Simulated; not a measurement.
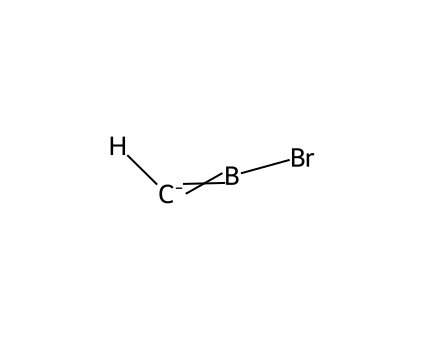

Charge −1, singlet. The geometry was computed by an optimisation with PBE0-D4/def2-TZVPD. No frequency run is at hand to confirm it as a minimum. Method: RKS PBE0-D4/def2-TZVPPD.

Q: What is the HOMO energy (Kohn–Sham orbital)?

A: −0.26 eV.

The PBE0-D4/def2-TZVPPD run behind this (4 atoms in its input) took 1.5 s on 2 threads of Intel Xeon Platinum 8375C. The host was shared, so the time is rough. The program was a development build.
